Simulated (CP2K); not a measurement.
# C4H7F (SMILES FCC1CC1): GFN1-xTB

What is the energy change on altering one bond length of C4H7F at GFN1-xTB? 

Program for the calculation: CP2K 2026.2.

1 further run of the same task is left out (set aside as unsound or not needed).

## Step 1: The structure to begin with

C4H7F has 12 atoms, charge 0, and is taken as a singlet. SMILES: `FCC1CC1`. The shape is that of a GFN2-xTB optimisation. This is one conformer, not always the lowest.

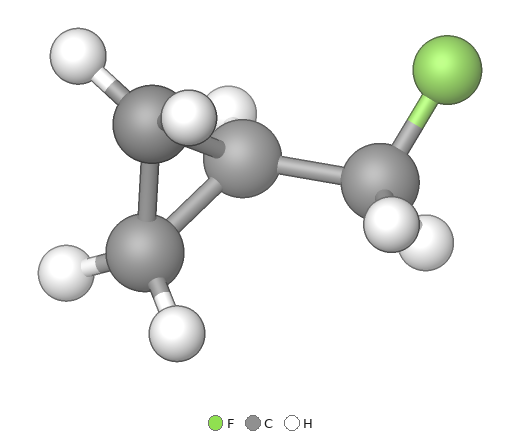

Viewed from a chosen angle; fluorine green, carbon grey, hydrogen white.

## Step 2: Energy and gradient at GFN1-xTB

File molecule.inp:

```
&global
    project_name molecule
    run_type ENERGY_FORCE
    print_level MEDIUM
&end
&force_eval
    method Quickstep
    &dft
        charge 0
        multiplicity 1
        &qs
            method XTB
            eps_default 1.0E-10
            &xtb
                gfn_type TBLITE
                &tblite
                    method GFN1
                &end
                check_atomic_charges F
            &end
        &end
        &poisson
            periodic NONE
            poisson_solver ANALYTIC
        &end
        &scf
            scf_guess ATOMIC
            eps_scf 1.0E-07
            max_scf 150
            added_mos 2
            &diagonalization
                algorithm STANDARD
            &end
            &mixing
                method DIRECT_P_MIXING
                alpha 0.4
            &end
        &end
        &print
            &moments
                periodic F
                reference COM
                max_moment 1
            &end
            &mo ON
                energies T
                occupation_numbers T
                ndigits 6
                &each
                    qs_scf 0
                &end
                add_last NUMERIC
            &end
            &hirshfeld OFF
            &end
        &end
    &end
    &subsys
        &cell
            abc [angstrom] 14 12.9 12.9
            periodic NONE
        &end
        &coord
            SCALED T
            F    0.35544357   0.46685426   0.53926744
            C    0.42424643   0.54312326   0.53400310
            C    0.50534357   0.50983798   0.46511938
            C    0.58537000   0.44643566   0.50939070
            C    0.60196643   0.55742791   0.48084264
            H    0.38836000   0.61235426   0.50382713
            H    0.44834214   0.55684031   0.61356977
            H    0.48320929   0.49315426   0.38643023
            H    0.58237143   0.42652868   0.59060155
            H    0.61654429   0.38676667   0.46156434
            H    0.61018571   0.61323333   0.54256357
            H    0.64455643   0.57443953   0.41326667
        &end
    &end
    &print
        &forces ON
        &end
    &end
&end
```

Run with:

```console
$ OMP_NUM_THREADS=1 cp2k.psmp molecule.inp > molecule.out
```

Standard output (excerpt; [...] marks lines left out):

```text
CP2K| version string:                                       CP2K version 2026.2
[...]
 GLOBAL| Method name                                                        CP2K
[...]
 GLOBAL| Run type                                                   ENERGY_FORCE
[...]
                             - Atoms:                                         12
[...]
                             - Spherical basis functions:                     34
[...]
 Number of electrons:                                                         30
[...]
  *** SCF run converged in    11 steps ***
[...]
  Fermi energy:                                                -0.16380173344269
[...]
 TB_DIPOLE| Moment [Debye]          1.77073501       1.32129353      -0.24725614
 TB_DIPOLE| Derivative [a.u.]       0.00000000       0.00000000       0.00000000
[...]
 ENERGY| Total FORCE_EVAL ( QS ) energy [hartree]            -17.352737741105688
 FORCES| Atomic forces [hartree/bohr]
 FORCES|   Atom     x               y               z               |f|
 FORCES|      1  3.75579972E-03  8.12969742E-04 -1.77511422E-03   4.23296372E-03
 FORCES|      2 -2.63038204E-03 -9.90061705E-05  2.68155134E-03   3.75758293E-03
 FORCES|      3 -6.64658187E-04 -1.29847734E-03  8.26858099E-04   1.67675527E-03
 FORCES|      4 -1.46688707E-03  2.36260039E-03 -6.79875316E-04   2.86284277E-03
 FORCES|      5 -2.11956678E-03 -2.53198328E-03  5.39522836E-04   3.34583137E-03
 FORCES|      6  1.72998415E-04  5.09202373E-04 -2.46375595E-04   5.91537355E-04
 FORCES|      7 -1.32328625E-05  8.32928854E-04  1.11890417E-03   1.39495238E-03
 FORCES|      8  5.24353671E-04 -7.46952638E-04 -2.78716198E-03   2.93277291E-03
 FORCES|      9 -1.02314359E-04  1.15067049E-04  3.04966466E-03   3.05354928E-03
 FORCES|     10  1.10242262E-03 -1.61202342E-03 -2.51381888E-03   3.18327512E-03
 FORCES|     11  2.03735128E-04  1.54824424E-03  2.71256421E-03   3.12994773E-03
 FORCES|     12  1.23773174E-03  1.07430204E-04 -2.92671932E-03   3.17949793E-03
 FORCES| Sum    -2.68665298E-16 -7.83607120E-17 -1.83880688E-16
[...]
```

It took 0.88 s on 1 thread of Intel Xeon 6975P-C (Granite Rapids), shared host; peak memory 0.19 GiB.

## Step 3: The distorted shape at the same level

File molecule.inp:

```
&FORCE_EVAL
  METHOD QS
  &DFT
    CHARGE 0
    MULTIPLICITY 1
    &QS
      METHOD XTB
      EPS_DEFAULT 1.0E-10
      &XTB
        GFN_TYPE TBLITE
        &TBLITE
          METHOD GFN1
        &END TBLITE
        CHECK_ATOMIC_CHARGES F
      &END XTB
    &END QS
    &POISSON
      PERIODIC NONE
      POISSON_SOLVER ANALYTIC
    &END POISSON
    &SCF
      SCF_GUESS ATOMIC
      EPS_SCF 1.0E-07
      MAX_SCF 150
      ADDED_MOS 2
      &DIAGONALIZATION
        ALGORITHM STANDARD
      &END DIAGONALIZATION
      &MIXING
        METHOD DIRECT_P_MIXING
        ALPHA 0.4
      &END MIXING
    &END SCF
    &PRINT
      &MOMENTS
        PERIODIC F
        REFERENCE COM
        MAX_MOMENT 1
      &END MOMENTS
      &MO ON
        ENERGIES T
        OCCUPATION_NUMBERS T
        NDIGITS 6
        &EACH
          QS_SCF 0
        &END EACH
        ADD_LAST NUMERIC
      &END MO
      &HIRSHFELD OFF
      &END HIRSHFELD
    &END PRINT
  &END DFT
  &SUBSYS
    &CELL
      ABC [angstrom] 14 13.1 12.9
      PERIODIC NONE
    &END CELL
    &COORD
      SCALED T
      F    0.35544357   0.46186378   0.53926744
      C    0.42424643   0.53696836   0.53400310
      C    0.50534357   0.50419126   0.46511938
      C    0.58537000   0.44175691   0.50939070
      C    0.60196643   0.55105462   0.48084264
      H    0.38836000   0.60514240   0.50382713
      H    0.44834214   0.55047599   0.61356977
      H    0.48320929   0.48776225   0.38643023
      H    0.58237143   0.42215385   0.59060155
      H    0.61654429   0.38299889   0.46156434
      H    0.61182993   0.61700111   0.55491039
      H    0.64455643   0.56780653   0.41326667
    &END COORD
  &END SUBSYS
  &PRINT
    &FORCES ON
    &END FORCES
  &END PRINT
&END FORCE_EVAL
&GLOBAL
  PROJECT molecule
  RUN_TYPE ENERGY_FORCE
  PRINT_LEVEL MEDIUM
&END GLOBAL
```

Run with:

```console
$ OMP_NUM_THREADS=1 cp2k.psmp -i molecule.inp > molecule.out 2>&1
```

Standard output (excerpt; [...] marks lines left out):

```text
CP2K| version string:                                       CP2K version 2026.2
[...]
 GLOBAL| Method name                                                        CP2K
[...]
 GLOBAL| Run type                                                   ENERGY_FORCE
[...]
                             - Atoms:                                         12
[...]
                             - Spherical basis functions:                     34
[...]
 Number of electrons:                                                         30
[...]
  *** SCF run converged in    11 steps ***
[...]
  Fermi energy:                                                -0.16909715441986
[...]
 TB_DIPOLE| Moment [Debye]          1.73032923       1.23171152      -0.31074460
 TB_DIPOLE| Derivative [a.u.]       0.00000000       0.00000000       0.00000000
[...]
 ENERGY| Total FORCE_EVAL ( QS ) energy [hartree]            -17.334158902623237
 FORCES| Atomic forces [hartree/bohr]
 FORCES|   Atom     x               y               z               |f|
 FORCES|      1  3.71517991E-03  8.59865914E-04 -1.76181954E-03   4.20070700E-03
 FORCES|      2 -2.99912039E-03 -4.71270709E-04  2.75535909E-03   4.09985645E-03
 FORCES|      3  5.80443916E-04  1.48406942E-03  3.09522946E-03   3.48135356E-03
 FORCES|      4 -6.50583150E-04  5.21282364E-03  1.48148046E-03   5.45816572E-03
 FORCES|      5  3.41016632E-03  4.19926307E-02  5.29897578E-02   6.76973020E-02
 FORCES|      6  2.43837482E-04  4.99097649E-04 -3.03784581E-04   6.33119462E-04
 FORCES|      7  9.18859055E-05  8.11470332E-04  9.95384100E-04   1.28752345E-03
 FORCES|      8  7.07174500E-04 -1.43739410E-04 -3.03468936E-03   3.11931023E-03
 FORCES|      9 -3.45809809E-04 -2.47897403E-04  2.86802748E-03   2.89941704E-03
 FORCES|     10  1.73351058E-03 -1.35116694E-03 -2.58334523E-03   3.39181126E-03
 FORCES|     11 -8.16177078E-03 -5.16919237E-02 -5.69039541E-02   7.73093103E-02
 FORCES|     12  1.67508551E-03  3.04604056E-03  4.02354346E-04   3.49945189E-03
 FORCES| Sum     3.35668993E-16  3.42607887E-16 -1.63606108E-16
[...]
```

It took 0.86 s on 1 thread of Intel Xeon 6975P-C (Granite Rapids), shared host; peak memory 0.19 GiB.

## Step 4: Outcome

At GFN1-xTB:

```
                                                          quantity         value
                                         first shape: total energy  -17.35274 Eh
            first shape: dipole moment (from atomic charges alone)        2.22 D
                                          first shape: HOMO energy     -12.51 eV
                                          first shape: LUMO energy      -3.56 eV
                                        first shape: HOMO–LUMO gap       8.95 eV
                             first shape: largest force on an atom    0.218 eV/Å
                                     distorted shape: total energy  -17.33416 Eh
        distorted shape: dipole moment (from atomic charges alone)        2.15 D
                                      distorted shape: HOMO energy     -12.53 eV
                                      distorted shape: LUMO energy      -3.71 eV
                                    distorted shape: HOMO–LUMO gap       8.83 eV
                         distorted shape: largest force on an atom    3.975 eV/Å
energy change with the C5–H11 bond stretched from 1.080 to 1.296 Å      0.506 eV
```

With the C5–H11 bond stretched from 1.080 to 1.296 Å the energy rises by 0.51 eV (48.8 kJ/mol). The first shape isn't relaxed at this level, so the change isn't measured from a minimum. The dipole (first shape) comes from point charges on the atoms alone, without atomic dipoles, so it is partial. The dipole (distorted shape) comes from point charges on the atoms alone, without atomic dipoles, so it is partial.
